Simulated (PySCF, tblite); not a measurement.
# C₃H₇Ge₂S radical: geometry, infrared bands and EPR parameters

Aim: predict the infrared bands and EPR parameters of C₃H₇Ge₂S radical (`CC#[C][GeH2][GeH2][S]`).

Computed with tblite 0.8.0 and PySCF 2.14.0, with density-fitted response routines of our own, on a single molecule in the gas phase. Atoms count from 0, in the outputs and in this text.

## Step 1: The molecule as given

13 atoms, charge 0, multiplicity 2; geometry from: force field or distance geometry start.

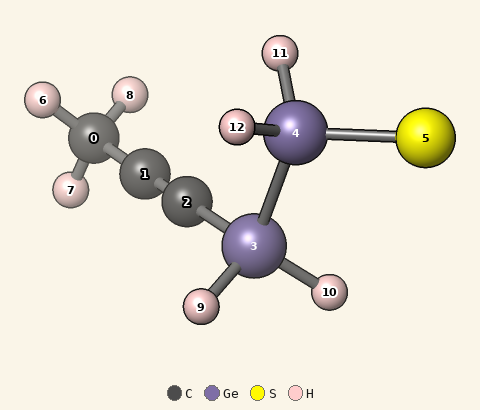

As it starts; carbon dark grey, germanium purple, sulfur yellow, hydrogen pink, atoms numbered.

## Step 2: Geometry optimisation with GFN2-xTB

The job: settings as JSON, then the geometry in Å.

```
{"job": {"kind": "relax", "xc": "GFN2-xTB", "basis": "xTB"}, "charge": 0, "multiplicity": 2}
C     -3.092200     0.347300     0.381900
C     -1.757200     0.061100    -0.126300
C     -0.624700    -0.185300    -0.505300
Ge     1.142100    -0.550400    -1.128200
Ge     2.689000     0.009600     0.655700
S      4.373900     1.147600    -0.072100
H     -3.300300    -0.139400     1.356600
H     -3.798400     0.016300    -0.392300
H     -3.243500     1.449300     0.577800
H      1.245900    -2.059700    -1.421500
H      1.477700     0.220600    -2.411200
H      1.858900     0.927700     1.619200
H      3.024400    -1.244100     1.448100
```

On the command line:

```
> OMP_NUM_THREADS=1 python probes_run.py task.json out
```

This one command runs all jobs of the session in turn.

Output:

```text
step      E/eV     max force
  0    -463.01855    1.126
  1    -463.05441    1.819
  2    -463.08971    1.109
  3    -463.10932    0.332
  4    -463.12180    0.223
  5    -463.13131    0.343
  6    -463.13724    0.238
  7    -463.14068    0.177
  8    -463.14324    0.147
  9    -463.14572    0.191
 10    -463.14831    0.171
 11    -463.15050    0.129
 12    -463.15188    0.097
 13    -463.15257    0.079
 14    -463.15303    0.073
 15    -463.15342    0.075
 16    -463.15370    0.042
 17    -463.15385    0.027
 18    -463.15395    0.026
 19    -463.15403    0.039
 20    -463.15413    0.037
 21    -463.15422    0.031
 22    -463.15430    0.026
 23    -463.15438    0.020
 24    -463.15445    0.026
 25    -463.15452    0.027
 26    -463.15459    0.029
 27    -463.15465    0.019
 28    -463.15469    0.018
 29    -463.15472    0.015
 30    -463.15477    0.023
 31    -463.15482    0.023
 32    -463.15487    0.017
 33    -463.15490    0.014
 34    -463.15491    0.011
 35    -463.15493    0.015
 36    -463.15496    0.017
 37    -463.15498    0.018
 38    -463.15501    0.013
 39    -463.15503    0.010
 40    -463.15505    0.010
 41    -463.15506    0.011
 42    -463.15507    0.009
```

Along the way: (not every step is listed)

| step | energy from step 0 (eV) | largest force (eV/Å) |
| --- | --- | --- |
| 0 | 0.0000 | 1.1256 |
| 1 | -0.0359 | 1.8191 |
| 2 | -0.0712 | 1.1095 |
| 3 | -0.0908 | 0.3320 |
| 4 | -0.1033 | 0.2232 |
| 5 | -0.1128 | 0.3425 |
| 6 | -0.1187 | 0.2380 |
| 7 | -0.1221 | 0.1771 |
| 8 | -0.1247 | 0.1474 |
| 10 | -0.1298 | 0.1714 |
| 12 | -0.1333 | 0.0973 |
| 14 | -0.1345 | 0.0734 |
| 16 | -0.1352 | 0.0420 |
| 18 | -0.1354 | 0.0264 |
| 20 | -0.1356 | 0.0374 |
| 22 | -0.1357 | 0.0255 |
| 24 | -0.1359 | 0.0264 |
| 26 | -0.1360 | 0.0291 |
| 28 | -0.1361 | 0.0176 |
| 30 | -0.1362 | 0.0225 |
| 32 | -0.1363 | 0.0173 |
| 34 | -0.1364 | 0.0109 |
| 36 | -0.1364 | 0.0175 |
| 37 | -0.1364 | 0.0177 |
| 38 | -0.1365 | 0.0132 |
| 39 | -0.1365 | 0.0102 |
| 40 | -0.1365 | 0.0102 |
| 41 | -0.1365 | 0.0114 |
| 42 | -0.1365 | 0.0086 |

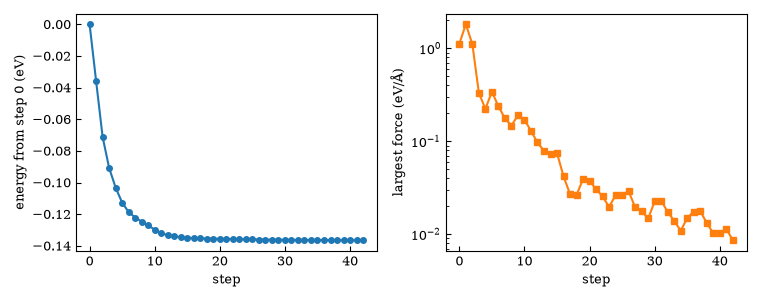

Energy and force, step by step.

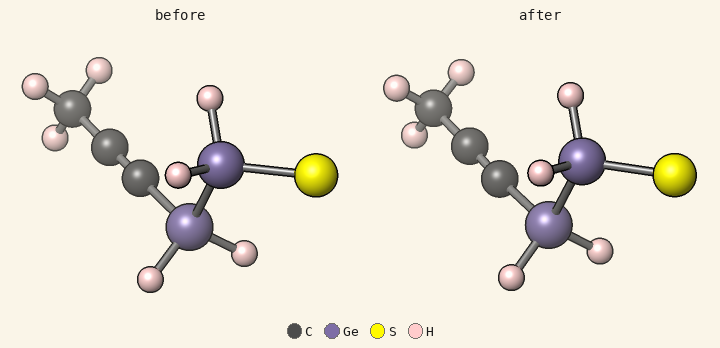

The geometry before (left) and after (right).

Close pairs (by a distance rule), those that changed most:

| bond | before (Å) | after (Å) | change (Å) |
| --- | --- | --- | --- |
| Ge4–H11 | 1.569 | 1.524 | -0.044 |
| C0–H8 | 1.129 | 1.090 | -0.040 |
| Ge3–H9 | 1.541 | 1.511 | -0.030 |
| Ge3–H10 | 1.534 | 1.509 | -0.025 |
| C0–H6 | 1.109 | 1.090 | -0.020 |
| Ge4–S5 | 2.160 | 2.140 | -0.019 |
| C2–Ge3 | 1.909 | 1.890 | -0.019 |
| C0–C1 | 1.457 | 1.444 | -0.013 |

The final coordinates are the input of the step that follows.

## Step 3: Infrared spectrum with GFN2-xTB

The job: settings as JSON, then the geometry in Å.

```
{"job": {"kind": "ir", "xc": "GFN2-xTB", "basis": "xTB"}, "charge": 0, "multiplicity": 2}
C     -3.077108     0.351269     0.365647
C     -1.749482     0.052494    -0.117152
C     -0.651441    -0.211391    -0.546238
Ge     1.119905    -0.548898    -1.111548
Ge     2.663386     0.073801     0.667525
S      4.420488     1.077302    -0.030382
H     -3.254289    -0.166733     1.307721
H     -3.820883     0.028185    -0.362154
H     -3.179853     1.424201     0.524741
H      1.227213    -2.021562    -1.434328
H      1.342816     0.203260    -2.400550
H      1.914494     0.927553     1.684067
H      3.040366    -1.188994     1.434922
```

Output:

```text
mode    cm-1     km/mol
  1     -22.8      0.01
  2      -6.7      1.22
  3      40.5      0.19
  4      81.0      4.96
  5     131.4      3.40
  6     172.8     10.88
  7     225.0      4.68
  8     288.3     31.36
  9     310.9      1.74
 10     320.5      2.22
 11     360.2      5.88
 12     400.9      3.74
 13     421.9     40.10
 14     531.6    223.70
 15     562.8     34.76
 16     611.7     37.73
 17     650.4    306.59
 18     805.1    378.65
 19     829.0    106.19
 20    1010.9      5.05
 21    1012.1      6.13
 22    1067.0      4.31
 23    1379.6      4.48
 24    1440.7     14.42
 25    1442.3      9.10
 26    1758.6    211.22
 27    1826.3    428.52
 28    1875.6    339.86
 29    1945.8    503.62
 30    2282.1    414.45
 31    3007.7     12.18
 32    3008.9     12.49
 33    3013.9     15.24
```

The strongest bands and the atoms that carry them (share of the mass-weighted mode):

| cm⁻¹ | km/mol | atoms |
| --- | --- | --- |
| 532 | 223.7 | H11 40 %, H12 26 %, S5 12 %, H10 11 % |
| 650 | 306.6 | H10 48 %, H9 27 %, H11 14 % |
| 805 | 378.6 | H10 36 %, H9 36 %, H12 13 %, H11 13 % |
| 1759 | 211.2 | H12 53 %, H11 45 % |
| 1826 | 428.5 | H11 52 %, H12 45 % |
| 1876 | 339.9 | H9 63 %, H10 34 % |
| 1946 | 503.6 | H10 64 %, H9 34 % |
| 2282 | 414.4 | C1 54 %, C2 44 % |

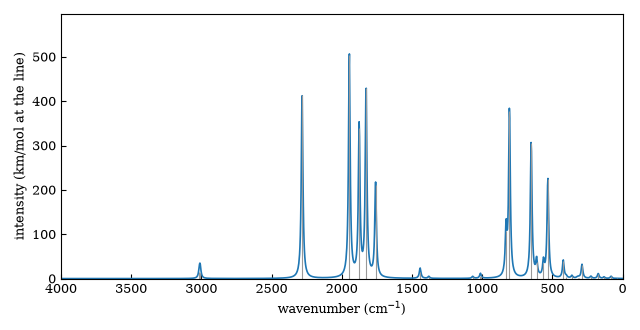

The infrared spectrum from these modes, unscaled. Lines are broadened to a width of 14 cm⁻¹ (Lorentzian).

## Step 4: EPR parameters: B3LYP/def2-TZVP-core+pcH-1

The job, as its differences from that of step 3:

```diff
@@ -1,2 +1,2 @@
-{"job": {"kind": "ir", "xc": "GFN2-xTB", "basis": "xTB"}, "charge": 0, "multiplicity": 2}
+{"job": {"kind": "epr", "basis": "pcH-1"}, "charge": 0, "multiplicity": 2}
 C     -3.077108     0.351269     0.365647
```

Level: UKS B3LYP, def2-TZVP-core on Ge, pcH-1 on C H S, non-relativistic, mean-field spin-orbit, GIAO.

Output:

```text
UKS, coarse grid
  cycle   1  E = -4670.56956519  |g| = 1.91e+00
  cycle   2  E = -4670.22955906  |g| = 1.48e+00
  cycle   3  E = -4670.51350474  |g| = 7.59e-01
  cycle   4  E = -4670.74199419  |g| = 3.05e-01
  cycle   5  E = -4670.79986218  |g| = 8.97e-02
  cycle   6  E = -4670.80072924  |g| = 8.40e-02
  cycle   7  E = -4670.80429164  |g| = 1.13e-02
  cycle   8  E = -4670.80437698  |g| = 5.91e-03
  cycle   9  E = -4670.80440657  |g| = 1.70e-03
  cycle  10  E = -4670.80440630  |g| = 6.67e-04
UKS, final grid
  cycle   1  E = -4670.80445460  |g| = 4.96e-04
  cycle   2  E = -4670.80445504  |g| = 6.71e-04
  cycle   3  E = -4670.80445545  |g| = 2.32e-04
  cycle   4  E = -4670.80445577  |g| = 2.26e-04
  cycle   5  E = -4670.80445623  |g| = 1.90e-04
  cycle   6  E = -4670.80445691  |g| = 1.74e-04
  cycle   7  E = -4670.80445835  |g| = 1.41e-04
  cycle   8  E = -4670.80445958  |g| = 1.11e-04
  cycle   9  E = -4670.80446080  |g| = 4.86e-05
  cycle  10  E = -4670.80446086  |g| = 2.64e-05
  cycle  11  E = -4670.80446088  |g| = 1.78e-05
  cycle  12  E = -4670.80446088  |g| = 1.23e-05
E = -4670.80446088 Eh   <S^2> = 0.7534 (exact 0.7500)
g shifts (ppm)      1          2          3
  rmc          -220       -220       -220
  gc            -10         61         44
  oz_so        -170      36337     492759
  total        -398      36178     492587
hyperfine (MHz)  atom isotope    a_iso     a_fc   dipolar eigenvalues
    0   13C      -0.70      -0.70     -0.15      0.04      0.11
    1   13C       2.89       2.89     -1.88     -1.68      3.56
    2   13C       6.94       6.94     -1.57     -0.81      2.37
    3  73Ge     -30.98     -30.98     -8.28      4.02      4.26
    4  73Ge      15.83      15.83     -1.31      0.22      1.09
    5   33S      10.53      10.53    -80.61    -79.55    160.16
    6    1H       0.99       0.99     -0.27     -0.24      0.51
    7    1H       3.53       3.53     -0.31     -0.27      0.58
    8    1H       1.25       1.25     -0.30     -0.20      0.50
    9    1H      18.80      18.80     -1.23     -0.23      1.46
   10    1H       1.64       1.64     -1.94     -0.48      2.42
   11    1H      24.22      24.22     -1.81     -1.75      3.56
   12    1H      46.20      46.20     -1.90     -1.68      3.58
```

Wall time 6.8 min (1 thread of Arm Neoverse V1, shared host); peak memory 1.4 GiB.

Principal g values 2.00192, 2.03850, 2.49491; g(iso) = 2.17844, against 2.00232 for a free electron. They are not to be trusted: the run shows nearly degenerate orbitals, where second-order g theory doesn't apply.

Hyperfine couplings; where a row names several nuclei, a(iso) is their mean (it holds for fast rotation or exchange) and the dipolar term the largest among them:

| nuclei | isotope | a(iso) (MHz) | a(iso) (G, at g = 2.0023) | largest dipolar term (MHz) |
| --- | --- | --- | --- | --- |
| H11, H12 | 1H | 35.2 | 12.6 | 3.6 |
| Ge3 | 73Ge | -31.0 | -11.1 | -8.3 |
| Ge4 | 73Ge | 15.8 | 5.6 | -1.3 |
| S5 | 33S | 10.5 | 3.8 | 160.2 |
| H9, H10 | 1H | 10.2 | 3.6 | 2.4 |
| C2 | 13C | 6.9 | 2.5 | 2.4 |
| C1 | 13C | 2.9 | 1.0 | 3.6 |
| H6, H7, H8 | 1H | 1.9 | 0.7 | 0.6 |
| C0 | 13C | -0.7 | -0.2 | -0.2 |

Mulliken spin populations:

C0 0.00; C1 0.02; C2 0.00; Ge3 0.07; Ge4 -0.04; S5 0.90; H6 0.00; H7 0.00; H8 0.00; H9 0.01; H10 0.00; H11 0.01; H12 0.02

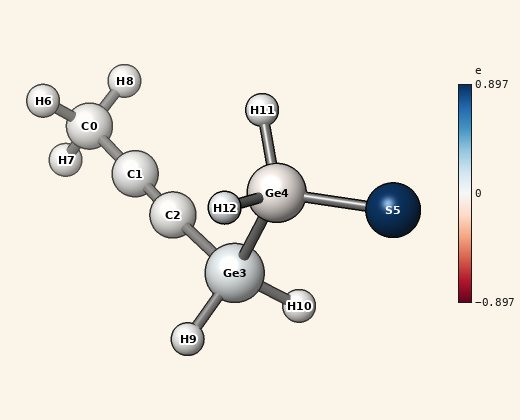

Mulliken spin populations, as colours on the atoms.

Orbitals, density, ELF and potential are computed afterwards from the orbital file.

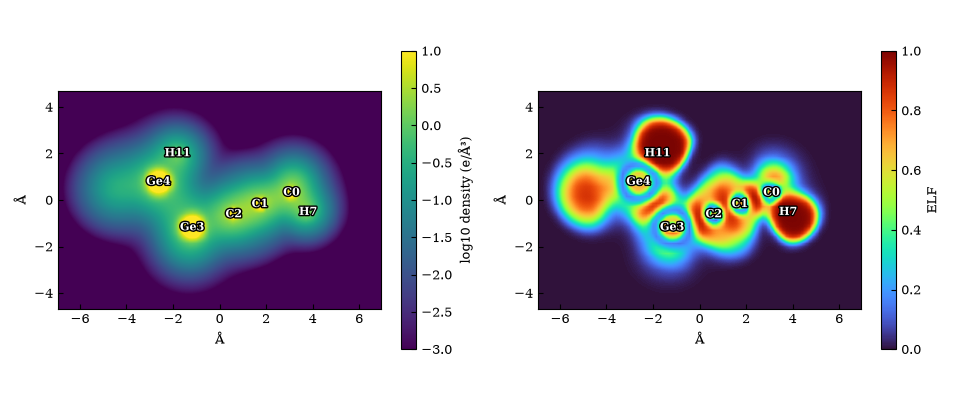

Density (left) and ELF (right) in a plane through or near 7 of the atoms.

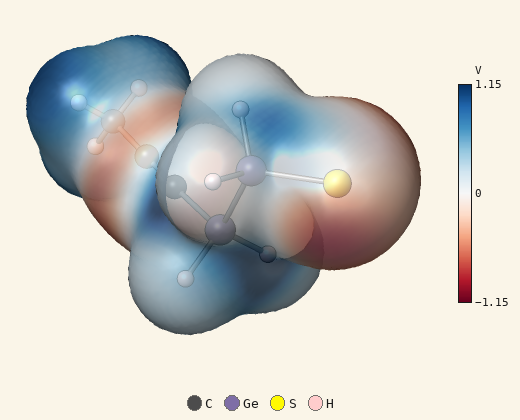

The potential that a unit positive charge feels on the 0.002 e/bohr³ surface, from -0.81 V near S5 to 1.15 V near Ge3.

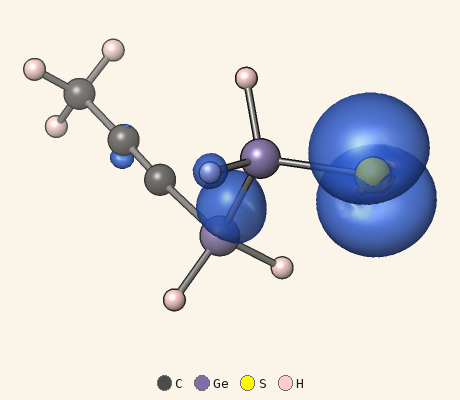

Spin density at ±0.02 e/Å³ (alpha excess blue, beta excess red).

## Step 5: Summary of results

| quantity | value |
| --- | --- |
| strongest single infrared mode (GFN2-xTB) | 1946 cm⁻¹, 504 km/mol |
| zero-point energy (GFN2-xTB) | 46.9 kcal/mol |
| g(iso) (B3LYP) | 2.17844 |
| ⟨S²⟩ | 0.753 (exact 0.75) |
| largest a(iso) (averaged by class) | 1H on H11, H12, 35.2 MHz |
| potential on the surface of density 0.002 e/bohr³, 1st and 99th percentile | -0.81 V and 1.15 V |
| property runs in this session | 1, of which 0 failed and 1 gave unsound results |

In words: Relaxing lowered the energy by 0.137 eV in 42 steps; the close pair that moved most is Ge4–H11, from 1.569 to 1.524 Å. The lowest mode is imaginary (23i cm⁻¹), so the xTB geometry is not a minimum: the zero-point energy counts the real modes alone, and all values at this geometry belong to a saddle point. The strongest single mode, at 1946 cm⁻¹, moves mainly H10 and H9. GFN2-xTB is a fitted tight-binding method: band positions and strengths are rough. Its intensities can rank the bands wrongly. Most of the unpaired spin sits on S5 (0.90 e). The isotropic g lies 176.1 ppt above the free-electron value. These values are not to be trusted: the run shows nearly degenerate orbitals, where second-order g theory doesn't apply. The hyperfine terms hold no scalar relativity, which the heavier nuclei need. Their spin-orbit part is missing too, as the state is near-degenerate. These values are for one conformer; the search (at its own cheap level) found 2 more, at 0.06, 0.07 kcal/mol, and measured spectra average over such forms.
